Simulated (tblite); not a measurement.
## Run report: C₅H₁₂BNSi₂, geometry relaxation (part 1 of 4)

- system: C₅H₁₂BNSi₂
- method: GFN2-xTB geometry optimisation, gas phase (tblite 0.8.0)

It belongs to a series of runs on one base structure; here: constitutional isomer.

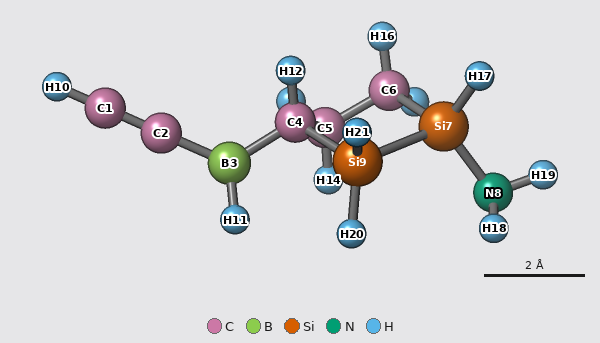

Fig. 1: The starting structure (ball-and-stick view, seen at a tilt; atoms are numbered from 1 in the order of the input).

**The input**
```
{"job": {"kind": "relax", "xc": "GFN2-xTB", "basis": "xTB"}, "charge": 0, "multiplicity": 1}
C      4.647500     0.132900     0.615200
C      3.495000     0.363000     0.226000
B      2.093100     0.629200    -0.249600
C      0.800600     0.065400     0.445300
C      0.199800    -1.042800    -0.361700
C     -1.059700    -1.528200     0.286700
Si    -2.194000    -0.041900     0.436000
N     -3.252800     0.161100    -0.963500
Si    -0.492600     1.424700     0.439700
H      5.642400    -0.067500     0.946300
H      1.928000     1.505800    -1.032300
H      0.944000    -0.198000     1.506200
H      0.910800    -1.913000    -0.330300
H      0.083100    -0.801200    -1.450000
H     -1.578200    -2.227800    -0.407000
H     -0.872600    -2.004300     1.266000
H     -2.872200     0.028800     1.728000
H     -3.297400     1.179500    -1.166000
H     -4.242900    -0.095900    -0.644800
H     -0.436300     2.200800    -0.796900
H     -0.454400     2.246300     1.661200
```

The first line tells a small driver script what to run in tblite; the rest is the geometry in Å.

Run on 1 CPU thread, shared host.

Command:
```bash
OMP_NUM_THREADS=1 python <driver script> task.json out
```

**The program's output**
```
step      E/eV     max force
  0    -661.71249    2.899
  1    -661.86323    6.721
  2    -662.05075    1.918
  3    -662.15310    1.029
  4    -662.22297    0.472
  5    -662.29745    0.897
  6    -662.33343    0.579
  7    -662.36787    0.357
  8    -662.39369    0.370
  9    -662.41975    0.457
 10    -662.43922    0.342
 11    -662.45377    0.244
 12    -662.46501    0.256
 13    -662.47450    0.251
 14    -662.48291    0.228
 15    -662.49015    0.198
 16    -662.49599    0.173
 17    -662.50145    0.187
 18    -662.50728    0.161
 19    -662.51295    0.164
 20    -662.51784    0.160
 21    -662.52217    0.171
 22    -662.52672    0.180
 23    -662.53165    0.168
 24    -662.53576    0.149
 25    -662.53849    0.112
 26    -662.54071    0.113
 27    -662.54329    0.132
 28    -662.54651    0.163
 29    -662.55002    0.148
 30    -662.55317    0.139
 31    -662.55599    0.142
 32    -662.55905    0.157
 33    -662.56277    0.152
 34    -662.56667    0.160
 35    -662.57020    0.149
 36    -662.57320    0.137
 37    -662.57604    0.137
 38    -662.57839    0.118
 39    -662.58038    0.123
 40    -662.58257    0.125
 41    -662.58524    0.186
 42    -662.58850    0.181
 43    -662.59260    0.140
 44    -662.59704    0.139
 45    -662.60153    0.257
 46    -662.60538    0.323
 47    -662.61009    0.245
 48    -662.61454    0.152
 49    -662.61948    0.195
 50    -662.62326    0.188
 51    -662.62743    0.184
 52    -662.63061    0.168
 53    -662.63313    0.168
 54    -662.63562    0.226
 55    -662.63816    0.093
 56    -662.64060    0.105
 57    -662.64350    0.159
 58    -662.64635    0.185
 59    -662.64945    0.154
 60    -662.65200    0.112
 61    -662.65449    0.127
 62    -662.65670    0.223
 63    -662.65714    0.221
 64    -662.65992    0.115
 65    -662.66093    0.106
 66    -662.66259    0.088
 67    -662.66370    0.092
 68    -662.66527    0.079
 69    -662.66630    0.084
 70    -662.66708    0.072
 71    -662.66793    0.068
 72    -662.66924    0.076
 73    -662.67060    0.103
 74    -662.67171    0.087
 75    -662.67259    0.069
 76    -662.67352    0.065
 77    -662.67463    0.080
 78    -662.67597    0.084
 79    -662.67742    0.089
 80    -662.67895    0.100
 81    -662.68066    0.108
 82    -662.68272    0.115
 83    -662.68518    0.118
 84    -662.68817    0.125
 85    -662.69142    0.142
 86    -662.69425    0.213
 87    -662.69623    0.126
 88    -662.69797    0.093
 89    -662.69919    0.101
 90    -662.70018    0.062
 91    -662.70147    0.127
 92    -662.70295    0.131
 93    -662.70459    0.091
 94    -662.70595    0.092
 95    -662.70694    0.078
 96    -662.70791    0.114
 97    -662.70920    0.095
 98    -662.71089    0.101
 99    -662.71247    0.110
100    -662.71321    0.233
101    -662.71410    0.073
102    -662.71479    0.089
103    -662.71588    0.063
104    -662.71641    0.065
105    -662.71695    0.079
106    -662.71738    0.075
107    -662.71789    0.056
108    -662.71841    0.051
109    -662.71883    0.051
110    -662.71929    0.049
111    -662.71980    0.061
112    -662.72017    0.051
113    -662.72037    0.041
114    -662.72047    0.034
115    -662.72057    0.034
116    -662.72069    0.035
117    -662.72082    0.040
118    -662.72092    0.025
119    -662.72100    0.026
120    -662.72109    0.024
121    -662.72121    0.027
122    -662.72134    0.026
123    -662.72145    0.023
124    -662.72154    0.019
125    -662.72165    0.023
126    -662.72175    0.019
127    -662.72184    0.022
128    -662.72189    0.016
129    -662.72194    0.021
130    -662.72201    0.029
131    -662.72213    0.027
132    -662.72226    0.024
133    -662.72234    0.016
134    -662.72239    0.014
135    -662.72244    0.020
136    -662.72251    0.024
137    -662.72260    0.020
138    -662.72266    0.015
139    -662.72268    0.014
140    -662.72270    0.012
141    -662.72272    0.011
142    -662.72275    0.013
143    -662.72278    0.010
144    -662.72280    0.007
```

**Trajectory as extended XYZ (Å, eV, eV/Å), 39 of the 145 frames kept, from step=0 to step=144**
```
21
Properties=species:S:1:pos:R:3:forces:R:3 step=0 energy=-661.71249
C     4.6475    0.1329    0.6152   -2.3300   0.4240  -0.7960
C     3.4950    0.3630    0.2260    2.6630  -0.6500   0.9450
B     2.0931    0.6292   -0.2496    0.3240   0.6820   0.3120
C     0.8006    0.0654    0.4453    1.0110   1.0910   0.1740
C     0.1998   -1.0428   -0.3617    1.1690  -1.9000  -0.4590
C    -1.0597   -1.5282    0.2867   -1.5260  -0.9200  -0.5690
Si   -2.1940   -0.0419    0.4360   -0.7340   0.5100  -0.0260
N    -3.2528    0.1611   -0.9635   -1.6910   0.5520   1.3750
Si   -0.4926    1.4247    0.4397   -0.4940   1.0550   0.2380
H     5.6424   -0.0675    0.9463   -0.5450   0.1270  -0.1770
H     1.9280    1.5058   -1.0323    0.2920  -0.4840  -0.2240
H     0.9440   -0.1980    1.5062    0.1580  -0.5170  -0.4020
H     0.9108   -1.9130   -0.3303   -0.2190   0.4680  -0.2680
H     0.0831   -0.8012   -1.4500   -0.1240   0.0800   0.9410
H    -1.5782   -2.2278   -0.4070    0.5010  -0.1290   0.6540
H    -0.8726   -2.0043    1.2660   -0.0170   0.0850  -0.6410
H    -2.8722    0.0288    1.7280   -0.3340  -0.2430   0.1680
H    -3.2974    1.1795   -1.1660   -0.0910  -1.0250  -0.1250
H    -4.2429   -0.0959   -0.6448    1.6590   0.3470  -0.9530
H    -0.4363    2.2008   -0.7969    0.0990   0.3110   0.0450
H    -0.4544    2.2463    1.6612    0.2290   0.1360  -0.2110
21
Properties=species:S:1:pos:R:3:forces:R:3 step=4 energy=-662.22297
C     4.6356    0.1328    0.6107    0.2580  -0.0720   0.0920
C     3.5133    0.3546    0.2352   -0.1530   0.0630   0.0210
B     2.1228    0.6666   -0.2268   -0.1210   0.1980   0.1300
C     0.8243    0.0965    0.4406    0.0010   0.0900   0.0310
C     0.2200   -1.0794   -0.3527    0.3010  -0.1860   0.0250
C    -1.0968   -1.5384    0.2652   -0.2020  -0.1510  -0.2320
Si   -2.2175   -0.0194    0.4465    0.0710   0.0310   0.4530
N    -3.2779    0.1831   -0.9020   -0.4070   0.1400   0.1940
Si   -0.5149    1.4608    0.4455    0.0250   0.1180   0.0120
H     5.6171   -0.0620    0.9381   -0.0150  -0.0160  -0.0090
H     1.9508    1.4798   -1.0537    0.3060  -0.1560  -0.3170
H     0.9585   -0.2272    1.4837    0.1800  -0.1670  -0.2200
H     0.9273   -1.9217   -0.3436   -0.0280   0.1130  -0.0350
H     0.0779   -0.7988   -1.4056   -0.0350   0.0350   0.2140
H    -1.5692   -2.2670   -0.3933    0.1180  -0.2420   0.1400
H    -0.8813   -2.0029    1.2311   -0.1610  -0.0290  -0.1500
H    -2.8965    0.0112    1.7412   -0.2770  -0.2200   0.1740
H    -3.3091    1.1526   -1.1854   -0.1250  -0.0640  -0.2550
H    -4.2256   -0.0964   -0.6822    0.0060  -0.0870  -0.3130
H    -0.4295    2.2266   -0.7960    0.0660   0.3150   0.0440
H    -0.4383    2.2656    1.6579    0.1930   0.2890   0.0020
21
Properties=species:S:1:pos:R:3:forces:R:3 step=8 energy=-662.39369
C     4.6409    0.1272    0.6150   -0.2940   0.0870  -0.0420
C     3.5103    0.3663    0.2579    0.2600   0.0850   0.2440
B     2.1213    0.7120   -0.2060    0.1660  -0.2160  -0.2230
C     0.8254    0.1108    0.4376    0.0130  -0.0920  -0.0680
C     0.2350   -1.0900   -0.3403   -0.2960   0.2090  -0.0750
C    -1.1150   -1.5521    0.2354    0.0780   0.1030   0.2290
Si   -2.2319   -0.0093    0.5084   -0.1420  -0.0620  -0.1840
N    -3.3166    0.2196   -0.8284    0.1310   0.0790   0.0750
Si   -0.5148    1.4935    0.4540   -0.0290  -0.1000   0.0990
H     5.6234   -0.0694    0.9382   -0.0260  -0.0530  -0.0350
H     2.0242    1.4354   -1.1285    0.0660  -0.1000  -0.0720
H     1.0045   -0.2666    1.4474    0.0570   0.1050   0.1590
H     0.9470   -1.9219   -0.3487   -0.0170   0.0670   0.0710
H     0.0734   -0.7889   -1.3711    0.0370   0.0260  -0.3030
H    -1.5523   -2.3370   -0.3816    0.0180   0.1370  -0.1290
H    -0.9203   -2.0138    1.2004   -0.0030  -0.0770   0.2090
H    -2.9658   -0.0473    1.7872   -0.0320  -0.1840  -0.0160
H    -3.3409    1.1369   -1.2468   -0.0230  -0.0610  -0.0020
H    -4.2556   -0.1272   -0.7500   -0.1200  -0.1260  -0.0350
H    -0.4136    2.3026   -0.7774    0.0120   0.0660   0.2220
H    -0.3876    2.3360    1.6515    0.1430   0.1100  -0.1240
21
Properties=species:S:1:pos:R:3:forces:R:3 step=11 energy=-662.45377
C     4.6407    0.1303    0.6255   -0.0450   0.0470   0.0460
C     3.5103    0.3936    0.2924    0.0220   0.0340   0.0360
B     2.1283    0.6934   -0.2320    0.1560  -0.0530   0.0000
C     0.8297    0.1055    0.4325    0.0970   0.1400  -0.0850
C     0.2146   -1.0748   -0.3537    0.0550   0.0320   0.1310
C    -1.1163   -1.5549    0.2510   -0.1020   0.1370  -0.0090
Si   -2.2526   -0.0188    0.5203    0.0170   0.0790   0.0580
N    -3.3431    0.2399   -0.7968   -0.0270  -0.0860  -0.0290
Si   -0.5104    1.4910    0.4727   -0.1340  -0.0480   0.0530
H     5.6267   -0.0825    0.9345   -0.1000  -0.0160  -0.0250
H     2.0676    1.4012   -1.1743   -0.0440  -0.2110  -0.0130
H     1.0318   -0.2623    1.4505   -0.0620   0.0850  -0.1390
H     0.9378   -1.8971   -0.3385   -0.0450  -0.0440  -0.0800
H     0.0755   -0.7810   -1.4028   -0.0770  -0.0620   0.1810
H    -1.5378   -2.3325   -0.3892   -0.0520   0.1180  -0.0030
H    -0.9374   -2.0292    1.2218    0.1220   0.0680  -0.1030
H    -3.0005   -0.1026    1.8040    0.0810  -0.1260  -0.1930
H    -3.3570    1.1250   -1.2742    0.0090   0.0020   0.0420
H    -4.2689   -0.1563   -0.7865    0.0470  -0.0460   0.0070
H    -0.4054    2.3451   -0.7324   -0.0120  -0.0490   0.1700
H    -0.3425    2.3838    1.6293    0.0930  -0.0010  -0.0440
21
Properties=species:S:1:pos:R:3:forces:R:3 step=15 energy=-662.49015
C     4.6384    0.1394    0.6432    0.0290   0.0050   0.0390
C     3.5113    0.4177    0.3189    0.0040  -0.0110  -0.0320
B     2.1469    0.6781   -0.2474   -0.1210   0.0910   0.0320
C     0.8406    0.1245    0.4171   -0.1120  -0.0610   0.0440
C     0.2113   -1.0613   -0.3433   -0.0050  -0.0320  -0.0760
C    -1.1236   -1.5332    0.2571    0.1070   0.0020  -0.0220
Si   -2.2639   -0.0109    0.5293    0.0200  -0.0160  -0.0890
N    -3.3580    0.2396   -0.7846    0.0620  -0.0190  -0.0460
Si   -0.5222    1.4862    0.4961    0.1240   0.0940   0.0280
H     5.6198   -0.0960    0.9325    0.0780  -0.0210   0.0720
H     2.0870    1.3372   -1.2146   -0.0130  -0.0970  -0.1720
H     1.0384   -0.2415    1.4298    0.0080   0.0370   0.0930
H     0.9231   -1.8925   -0.3451    0.0090  -0.0470   0.0250
H     0.0589   -0.7849   -1.3886   -0.0640   0.0680  -0.0560
H    -1.5420   -2.3032   -0.3932   -0.0690   0.0800   0.0030
H    -0.9262   -2.0226    1.2143    0.0090   0.0520   0.0050
H    -3.0120   -0.1635    1.7850   -0.0630  -0.0620   0.0630
H    -3.3661    1.1142   -1.2808   -0.0190  -0.0130   0.0360
H    -4.2698   -0.1851   -0.8061    0.0320  -0.0330   0.0250
H    -0.4051    2.3634   -0.6768   -0.0510   0.0220  -0.0920
H    -0.2958    2.4115    1.6115    0.0360  -0.0360   0.1190
21
Properties=species:S:1:pos:R:3:forces:R:3 step=19 energy=-662.51295
C     4.6391    0.1480    0.6632   -0.0750   0.0050  -0.0260
C     3.5139    0.4305    0.3258    0.0110   0.0280  -0.0230
B     2.1409    0.6850   -0.2509    0.1260  -0.0890  -0.0560
C     0.8342    0.1278    0.4166    0.1460   0.0440   0.0080
C     0.2118   -1.0575   -0.3511   -0.0180   0.0670   0.0110
C    -1.1143   -1.5161    0.2562   -0.1090  -0.0060   0.0230
Si   -2.2612   -0.0045    0.5269    0.0160   0.0680   0.1370
N    -3.3519    0.2268   -0.7940    0.0780  -0.0340  -0.0170
Si   -0.5104    1.5024    0.5151   -0.0640   0.0070  -0.0420
H     5.6232   -0.1068    0.9484   -0.1360   0.0510   0.0260
H     2.0907    1.2643   -1.2760   -0.0220  -0.1120   0.0220
H     1.0387   -0.2187    1.4363   -0.0300  -0.0590   0.0170
H     0.9147   -1.8990   -0.3485    0.0140   0.0900  -0.0630
H     0.0345   -0.7722   -1.3906    0.0950   0.0300  -0.0460
H    -1.5636   -2.2637   -0.3954   -0.0070  -0.0770  -0.0020
H    -0.9124   -2.0045    1.2104   -0.0280  -0.0270   0.0340
H    -3.0264   -0.2162    1.7752    0.0160   0.0200  -0.0530
H    -3.3768    1.1089   -1.2744   -0.0450   0.0180   0.0010
H    -4.2580   -0.2112   -0.8094    0.0440  -0.0080   0.0110
H    -0.4192    2.3770   -0.6640   -0.0310   0.0280  -0.0580
H    -0.2565    2.4165    1.6344    0.0180  -0.0450   0.0950
21
Properties=species:S:1:pos:R:3:forces:R:3 step=23 energy=-662.53165
C     4.6284    0.1552    0.6761    0.0260  -0.0050   0.0070
C     3.5142    0.4496    0.3223   -0.0310   0.0270  -0.0260
B     2.1514    0.6679   -0.2689   -0.1450  -0.0620  -0.0390
C     0.8476    0.1379    0.4194   -0.1660  -0.0160  -0.0160
C     0.2069   -1.0389   -0.3562   -0.0120   0.0030   0.0110
C    -1.1210   -1.5018    0.2588    0.0760   0.0220  -0.0300
Si   -2.2557    0.0147    0.5437    0.0010  -0.0350  -0.0900
N    -3.3257    0.2106   -0.8075    0.0090   0.0500   0.0240
Si   -0.5035    1.5205    0.5232    0.0960  -0.0020   0.0190
H     5.6016   -0.1045    0.9737    0.0620   0.0100   0.0850
H     2.0866    1.1767   -1.3258    0.0040  -0.0450  -0.0450
H     1.0319   -0.2127    1.4442    0.0230  -0.0170  -0.0850
H     0.9094   -1.8810   -0.3666   -0.0020   0.0580  -0.0160
H     0.0374   -0.7521   -1.3995    0.0260   0.0510   0.0760
H    -1.5822   -2.2455   -0.3940    0.0690   0.0000   0.0600
H    -0.9092   -1.9943    1.2119   -0.0440  -0.0020  -0.0590
H    -3.0379   -0.2513    1.7618   -0.0450   0.0780   0.0770
H    -3.3951    1.1056   -1.2632    0.0100  -0.0040   0.0320
H    -4.2306   -0.2340   -0.8059    0.0830  -0.0310   0.0150
H    -0.4402    2.3924   -0.6670   -0.0050  -0.0050   0.0730
H    -0.2230    2.4018    1.6736   -0.0320  -0.0770  -0.0730
21
Properties=species:S:1:pos:R:3:forces:R:3 step=27 energy=-662.54329
C     4.6201    0.1608    0.6837   -0.0150   0.0250   0.0170
C     3.5107    0.4626    0.3154   -0.0230  -0.0680  -0.0100
B     2.1415    0.6458   -0.2871    0.0760   0.0330  -0.0070
C     0.8377    0.1416    0.4170    0.1180  -0.0090  -0.0120
C     0.2014   -1.0268   -0.3589    0.0320  -0.0220  -0.0340
C    -1.1187   -1.4911    0.2567   -0.0380  -0.0450   0.0060
Si   -2.2512    0.0215    0.5486   -0.0020   0.0000   0.0640
N    -3.3070    0.2101   -0.8107   -0.0240   0.0110   0.0040
Si   -0.4928    1.5274    0.5292   -0.1160  -0.0630  -0.0030
H     5.5905   -0.0965    1.0057   -0.0730   0.0560   0.0180
H     2.0842    1.1088   -1.3661   -0.0250  -0.0470  -0.0280
H     1.0324   -0.2147    1.4351    0.0090   0.0000   0.0200
H     0.9098   -1.8604   -0.3808    0.0190  -0.0490   0.0070
H     0.0422   -0.7260   -1.3963   -0.0830   0.0290  -0.0410
H    -1.5797   -2.2394   -0.3858    0.0050  -0.0290  -0.0670
H    -0.9149   -1.9894    1.2053    0.0470   0.0040   0.0450
H    -3.0507   -0.2530    1.7641    0.0460   0.1040  -0.0230
H    -3.4056    1.1079   -1.2519    0.0060   0.0570   0.0120
H    -4.1990   -0.2576   -0.8026    0.0160  -0.0430  -0.0300
H    -0.4529    2.4044   -0.6545    0.0280   0.0270   0.0420
H    -0.2070    2.3810    1.6882   -0.0040   0.0290   0.0190
```

Cost: the GFN2-xTB geometry optimisation behind this (21 atoms in its input) took 2.6 s on one thread of Arm Neoverse N1, with a peak memory of 0.18 GiB. The machine was shared with other jobs.
